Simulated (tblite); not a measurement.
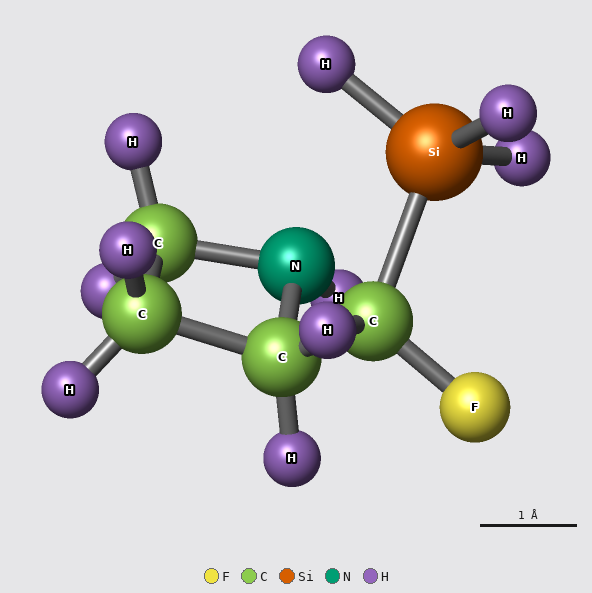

*The input geometry (ball-and-stick view, seen at a tilt).*

Frequency calculation of C₄H₁₀FNSi

System: C₄H₁₀FNSi.
Method: GFN2-xTB harmonic vibrations, gas phase (tblite 0.8.0).

It belongs to a series of runs on one base structure; here: constitutional isomer.

## Input
```
{"job": {"kind": "ir", "xc": "GFN2-xTB", "basis": "xTB"}, "charge": 0, "multiplicity": 1}
F      1.509385    -0.298243    -2.172405
C      0.879204    -0.682136    -0.992346
Si     1.965512    -0.202361     0.520125
C     -0.417373     0.079634    -0.833649
C     -1.506603    -0.582843     0.022850
C     -1.468600     0.676713     0.895916
N     -0.250524     1.106329     0.206068
H      0.698793    -1.755193    -1.106021
H      2.436621     1.167669     0.384069
H      1.257549    -0.514000     1.756592
H      3.130549    -1.100165     0.435046
H     -0.778974     0.452659    -1.799045
H     -2.448398    -0.792538    -0.477496
H     -1.155941    -1.475830     0.533531
H     -1.314477     0.525284     1.965785
H     -2.330472     1.333914     0.746447
H     -0.213250     2.073136    -0.095376
```

The first line tells a small driver script what to run in tblite; the rest is the geometry in Å.

Command:
```bash
OMP_NUM_THREADS=1 python <driver script> task.json out
```

## The program's output
```
mode    cm-1     km/mol
  1      75.7      4.53
  2     107.6     15.54
  3     184.9     17.34
  4     222.0      3.12
  5     265.6      5.12
  6     275.2      6.71
  7     411.0      0.39
  8     476.6     15.97
  9     554.0     74.59
 10     598.2     61.64
 11     698.2     31.27
 12     716.5      9.76
 13     736.0    205.89
 14     807.2      4.33
 15     820.3    330.29
 16     840.4    136.87
 17     868.6     38.77
 18     944.0     16.34
 19    1008.3     23.88
 20    1019.3     38.91
 21    1042.3      7.16
 22    1071.6      1.82
 23    1100.7     13.06
 24    1115.6     16.02
 25    1134.2      8.74
 26    1169.7      6.68
 27    1174.6      4.00
 28    1225.8      2.97
 29    1238.1      4.44
 30    1269.1      8.21
 31    1289.2     12.44
 32    1293.7     25.28
 33    1317.4      5.03
 34    1463.4      1.92
 35    1485.5      0.23
 36    2184.9    385.45
 37    2294.1    202.68
 38    2329.3    317.89
 39    2904.1     58.48
 40    2925.1     60.15
 41    2930.9     50.79
 42    2971.0     45.14
 43    3023.8     45.62
 44    3029.8     29.37
 45    3388.9      7.93
```

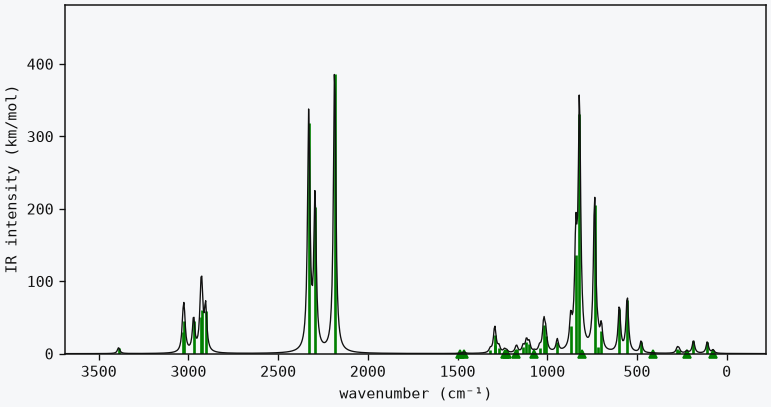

*Harmonic infrared spectrum, unscaled: sticks (degenerate modes added up, dark ones marked on the axis) with a Lorentzian envelope of 16 cm⁻¹ full width, scaled to the tallest stick.*

45 modes from 76 to 3389 cm⁻¹, none imaginary. The strongest line is at 2185 cm⁻¹ (385 km/mol).

## Summary

- outcome: converged
- total energy: −626.4770 eV
- zero-point energy: 82.9180 kcal/mol
- hardware: 1 CPU thread, shared host
- wall time: 1.6 s
- peak memory: 0.18 GiB

Hardware: one thread of Intel Xeon at 2.5 GHz. The machine was shared with other jobs.
